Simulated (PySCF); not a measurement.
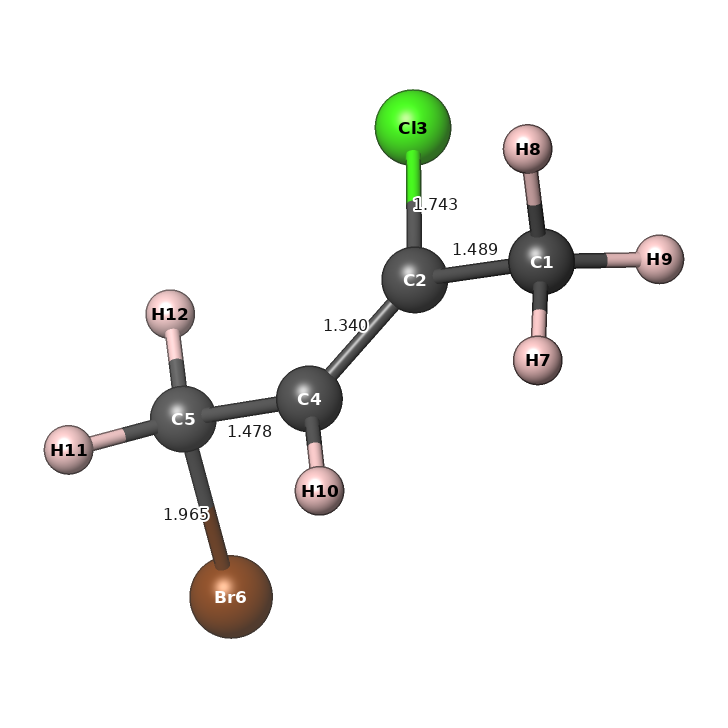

Bond lengths are marked in Å; every bond is drawn as one stick. The geometry was computed by an optimisation with PBE0-D3(BJ)/def2-SVP. No frequency run is at hand to confirm it as a minimum.

**Which of the marked bonds are single, double, triple or aromatic?**

C1–C2 single; C2–Cl3 single; C2–C4 double; C4–C5 single; C5–Br6 single.

**Give the structure as SMILES.**

C/C(Cl)=C/CBr

Cost: the PBE0-D3(BJ)/def2-SVP geometry optimisation behind this (12 atoms in its input) took 57 s (wall time) on one thread (processor not recorded).
